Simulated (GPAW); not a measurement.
# CH3FO2 (SMILES OC(O)F) in GPAW

Aim: the charge distribution of CH3FO2.

The results are computed with GPAW 26.7.0.

2 further runs of the same task are left out: 1 that didn't finish, 1 set aside as unsound or not needed. Runs told in other sessions of the task aren't counted.

### 1 The structure to begin with

The species is CH3FO2 (7 atoms), meant as a singlet with charge 0. SMILES: `OC(O)F`. Geometry: relaxed at GFN2-xTB. This is one conformer, not always the lowest.

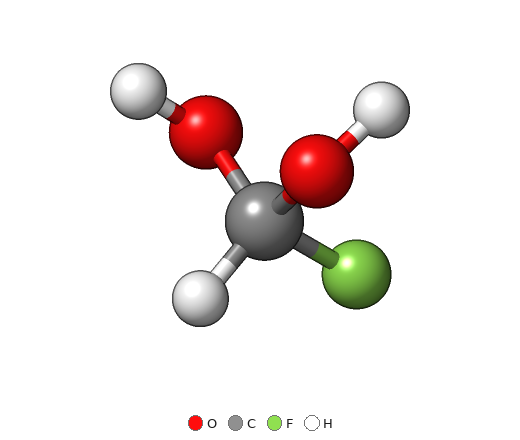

The structure, seen from a chosen angle (oxygen red, carbon grey, fluorine green, hydrogen white).

### 2 The input as written

File mol_sp.py:

```python
import numpy as np
from ase.io.zmatrix import parse_zmatrix
from ase.units import Debye
from gpaw import GPAW

# Set up the molecule
zmat = """
O
C 1 r2
O 2 r3 1 a3
F 2 r4 3 a4 1 d4
H 1 r5 2 a5 3 d5
H 2 r6 3 a6 4 d6
H 3 r7 2 a7 6 d7
"""
values = dict(r2=1.378471, r3=1.359608, a3=113.85436, r4=1.365378, a4=110.07917, d4=117.79098, r5=0.962527, a5=109.83764, d5=-60.1349, r6=1.103154, a6=107.47976, d6=116.11394, r7=0.968038, a7=109.58463, d7=173.03349)
system = parse_zmatrix(zmat, defs=values)
system.center(vacuum=4.5)

# Ground state
gpaw_calc = GPAW(mode='fd', spinpol=True, xc='PBE2', maxiter=50, h=0.2, txt='-')
system.calc = gpaw_calc

energy = system.get_potential_energy()
print(f'Energy: {energy:.5f} eV')
forces = system.get_forces()
print('Forces (eV/Ang)')
for symbol, f in zip(system.symbols, forces):
    print(f'{symbol:2} {f[0]:9.4f} {f[1]:9.4f} {f[2]:9.4f}')
dipole = system.get_dipole_moment() / Debye
print(f'Dipole = {np.linalg.norm(dipole):.3f} D')
homo, lumo = gpaw_calc.get_homo_lumo()
print(f'HOMO: {homo:.3f} eV')
print(f'LUMO                    {lumo:.3f} eV')
print(f'Gap                     {lumo - homo:.3f} eV')
```

On the command line:

```
$ python3 -u mol_sp.py | tee mol_sp.out
```

Output:

```text
__  _  _
 | _ |_)|_||  |
 |__||  | ||/\| - 26.7.0

units:  Angstrom and eV
cores:  1
OpenMP: False

Versions:
  Python: 3.12.14
  ASE:    3.29.0
  Numpy:  2.5.5
  Scipy:  1.18.1
  Libxc:  7.0.0

        _gpaw.cpython-312-aarch64-linux-gnu.so

Input parameters:
  mode=FD(),
  h=0.2,
  maxiter=50,
  spinpol=True,
  xc=XC(name='PBE2')
Traceback (most recent call last):
ValueError: not enough values to unpack (expected 2, got 1)

During handling of the above exception, another exception occurred:

NameError: Unknown functional: PBE2.
```

Wall time 0.75 s (1 thread of Arm Neoverse V1, shared host); peak memory 0.11 GiB.

### 3 Diagnosis

The input was rejected.

The log says `NameError: Unknown functional: PBE2.`. Cause: the input names a functional that the program doesn't know.
